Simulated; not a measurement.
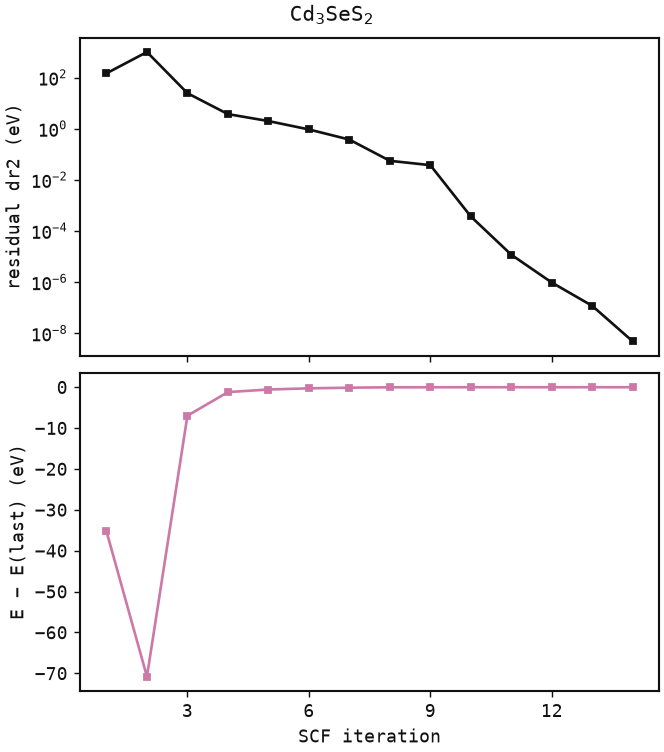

The plot shows the SCF iterations of a calculation: density residual dr2, Harris–Foulkes energy less its last value. The starting density is a sum of atomic densities corrected by a trained network.

Cd$_{3}$SeS$_{2}$ (6 atoms in the cell, total charge +4), run with an electronic-structure code.

```
crystal:
  lattice:
    - [3.8744540613, 0.0, 0.0]
    - [0.0, 3.8744540613, 0.0]
    - [0.0, 0.0, 9.5319236165]
  atoms:
    - { symbol: Cd, position: [0.0, 0.0, 0.0] }
    - { symbol: Cd, position: [0.0, 0.0, 0.3511053153] }
    - { symbol: Cd, position: [0.0, 0.0, 0.6488946847] }
    - { symbol: Se, position: [0.5, 0.5, 0.0] }
    - { symbol: S, position: [0.5, 0.5, 0.7260138089] }
    - { symbol: S, position: [0.5, 0.5, 0.2739861911] }
basis:
  ecutwfc: 420
kpoints:
  mp_grid: { grid: [10, 10, 4] }
hamiltonian:
  xc: pbe
scf:
  occupations: { method: gaussian, width: 0.1 }
  max_iter: 100
output:
  forces: true
  eigenvalues: true
  stress: true
total_charge: 4
```

Run as:
```bash
dft run input.yaml --threads 1 --pin off --max-ram 2560MiB --backend cpu --events-out ev --progress --plain --runs-dir out
```

### Did the calculation converge?

The run converged; it took 14 iterations. The residual comes down, with one marked jump up, by a factor of about 7, at step 2. From the first spectrum the program read the system as a metal and chose the LDOS preconditioner.

### Read the residual at the first and at the last step drawn.

It starts near 100 and ends near 5 × 10⁻⁹ eV.

### Is anything amiss with this input?

The input holds a fault (a charge that the system can't hold). The SCF closed all the same, which doesn't make the results meaningful for the real system.

Run time: the run behind this (6 atoms in its input) took 37 s of wall time on one thread of Intel Xeon at 2.7 GHz, with a peak memory of 0.62 GiB. The host was shared, and the program was a development build.
